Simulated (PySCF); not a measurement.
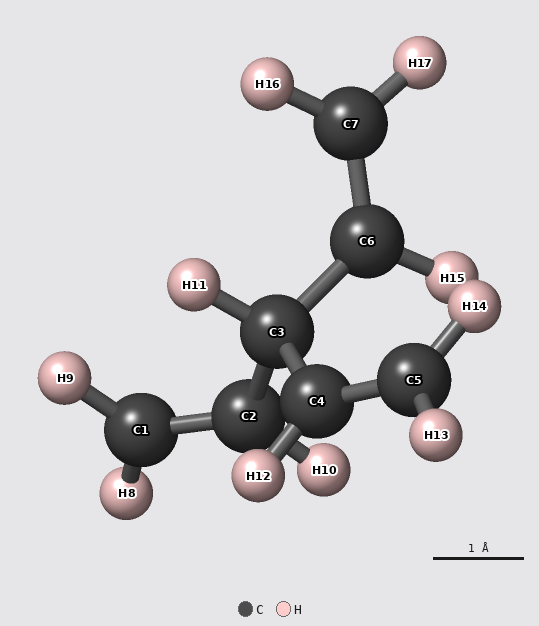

The structure (ball-and-stick view, seen at a tilt; atoms are numbered from 1 in the order of the input).

## C₇H₁₀: excited-state calculation

- system: C₇H₁₀, SMILES C=CC(C=C)C=C
- method: TDDFT CAM-B3LYP/def2-SVPD, vertical, IEF-PCM chloroform (non-equilibrium linear response), core orbitals frozen in the response (PySCF 2.14.0)

The geometry comes from this level: PBE0-D3(BJ)/def2-SVP. It belongs to a series of runs on one base structure; here: solvent chloroform.

### The input
```
{"job": {"kind": "uv", "xc": "CAM-B3LYP", "basis": "def2-SVPD", "solvent": "chloroform", "nstates": 6, "ntriplets": 0}, "charge": 0, "multiplicity": 1}
C     -0.942854    -0.050682     2.545845
C     -1.023748    -0.015769     1.216544
C      0.158572    -0.007066     0.278053
C      0.141499    -1.257234    -0.572066
C      0.273235    -1.306742    -1.897659
C      0.162956     1.257879    -0.533067
C      1.150763     2.151729    -0.553642
H     -1.839197    -0.058789     3.171381
H      0.024522    -0.068016     3.058820
H     -2.009062     0.001964     0.732928
H      1.075713    -0.035264     0.894708
H      0.007092    -2.188301    -0.008205
H      0.253104    -2.260694    -2.430851
H      0.419018    -0.402018    -2.495173
H     -0.735610     1.435031    -1.138366
H      2.062131     2.009042     0.036333
H      1.086511     3.059903    -1.158583
```

The first line tells a small driver script what to run in PySCF; the rest is the geometry in Å.

Run on 1 CPU thread, shared host.

Launch command:
```bash
OMP_NUM_THREADS=1 python <driver script> task.json out
```

### Log
```
coarse grid: 13808 points
cycle   1  E = -272.2487097554  dE =  7.630e-01  |g| = 3.057e-01  |ddm| = 8.457e+00
cycle   2  E = -272.2667677267  dE = -1.806e-02  |g| = 2.105e-01  |ddm| = 1.459e+00
cycle   3  E = -272.2777027021  dE = -1.093e-02  |g| = 4.653e-02  |ddm| = 4.715e-01
cycle   4  E = -272.2780700000  dE = -3.673e-04  |g| = 3.092e-02  |ddm| = 1.530e-01
cycle   5  E = -272.2783200622  dE = -2.501e-04  |g| = 1.818e-03  |ddm| = 8.553e-02
cycle   6  E = -272.2783211446  dE = -1.082e-06  |g| = 9.715e-04  |ddm| = 1.006e-02
final grid: 132176 points
cycle   7  E = -272.3383209626  dE = -3.588e-05  |g| = 3.133e-03  |ddm| = 1.445e-01
cycle   8  E = -272.3383220783  dE = -1.116e-06  |g| = 2.553e-03  |ddm| = 2.014e-02
cycle   9  E = -272.3383238057  dE = -1.727e-06  |g| = 4.039e-04  |ddm| = 7.296e-03
cycle  10  E = -272.3383238399  dE = -3.420e-08  |g| = 1.895e-04  |ddm| = 1.252e-03
cycle  11  E = -272.3383238490  dE = -9.113e-09  |g| = 2.677e-05  |ddm| = 5.503e-04
cycle  12  E = -272.3383238491  dE = -1.818e-10  |g| = 1.051e-05  |ddm| = 7.720e-05
```

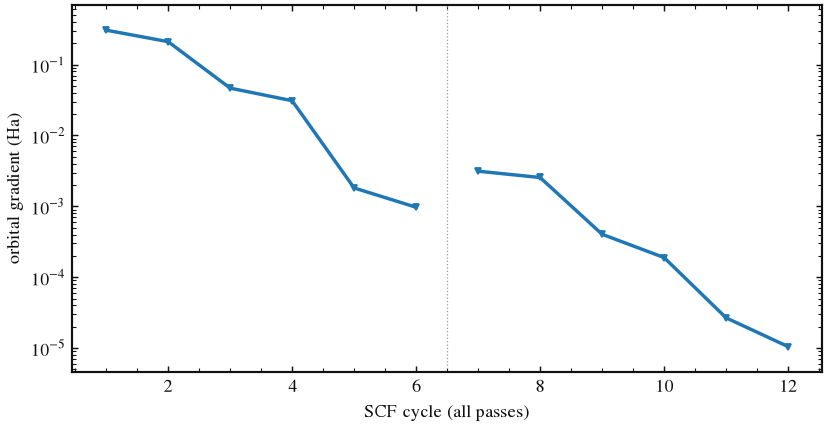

Convergence of the self-consistent field: orbital gradient against the SCF cycle. The dotted line marks the change from a coarse to the final integration grid. The first 6 cycles use a coarse grid, the final grid takes over at cycle 7, and the field converges after 12 cycles in all.

```
converged SCF energy = -272.3383238491

Static polarisability (au): isotropic 108.559, principal 85.237 108.708 131.730

Singlet excitations
state   eV       nm        f      main configurations
  1   6.6165    187.4   0.53963   H->L 0.94
  2   6.6830    185.5   0.20209   H-1->L 0.94
  3   7.0928    174.8   0.06497   H-2->L 0.73, H-1->L+1 0.17
  4   7.2144    171.9   0.09888   H->L+1 0.86
  5   7.3878    167.8   0.22368   H-1->L+1 0.45, H->L+2 0.23, H-2->L 0.14
  6   7.4686    166.0   0.12112   H->L+2 0.36, H-1->L+1 0.31
```

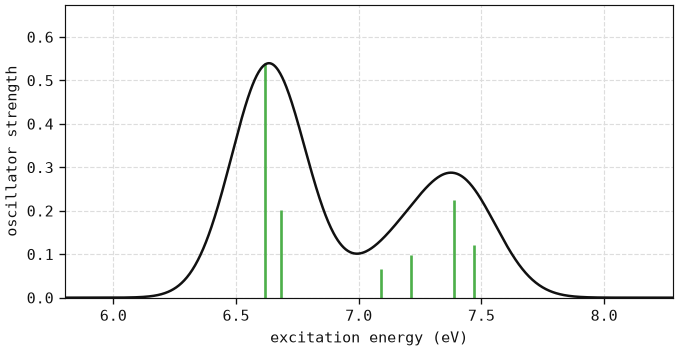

Computed excitations as sticks (degenerate states added up, dark ones marked on the axis), with a Gaussian envelope of 0.35 eV full width at half maximum, scaled to the tallest. Of the 6 states the lowest lies at 6.62 eV (f = 0.540); the strongest line is at 6.62 eV, or 187 nm (f = 0.540).

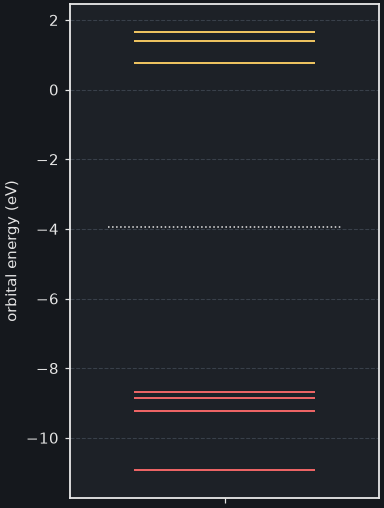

Orbital energies near the frontier; the dotted line parts filled from empty levels, and levels within 0.02 eV of each other stand side by side. Highest filled −8.69 eV, lowest empty 0.77 eV, 9.46 eV apart.

### Summary

```tsv
quantity	value
outcome	converged
total energy	−272.338324 hartree
HOMO	−8.69 eV
LUMO	0.77 eV
dipole moment	0.14 D
mean polarisability	108.56 a.u.
lowest excitation	6.62 eV
wall time	41 s
peak memory	1.1 GiB
```

Hardware: one thread of Arm Neoverse V1. The machine was shared with other jobs.
